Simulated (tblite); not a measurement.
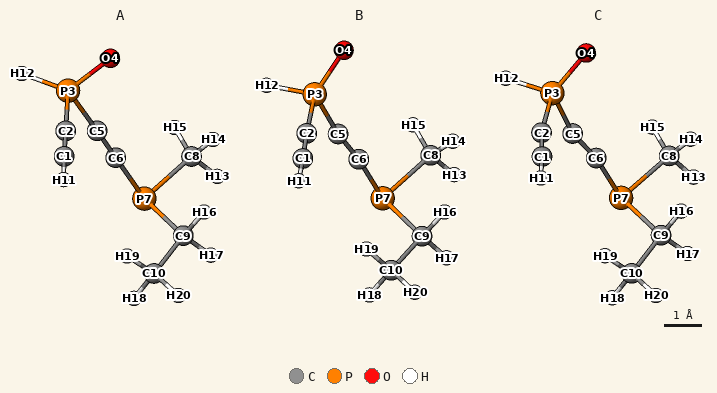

3 geometries from one relaxation of C$_{7}$H$_{10}$OP$_{2}$, in shuffled order. The picture is a ball-and-stick view, seen from a free direction.

These are results of tblite 0.8.0, GFN2-xTB geometry optimisation, gas phase, not measurements. 

> Put them in the order of the run, from the start to the converged end.

A, C, B. They are steps 0, 11, 85, at +0.736 eV, +0.029 eV relative to the last. After 85 geometry steps the energy has fallen by 0.736 eV. H12 moves most after the best rigid fit: 0.36 Å. By element the largest moves are H 0.36 Å, O 0.28 Å, P 0.23 Å, C 0.12 Å. Among the contacts that change: P3–C5 1.829 → 1.762 Å, C2–P3 1.828 → 1.770 Å, P3–O4 1.493 → 1.461 Å, P7–C9 1.845 → 1.870 Å. Bond angles that change, for instance: O4–P3–C5 100.2° → 115.4°, C2–P3–O4 101.0° → 115.0°, C2–P3–H12 113.5° → 102.6°. Cost: 0.86 s on 1 thread of Arm Neoverse V1 (shared host).
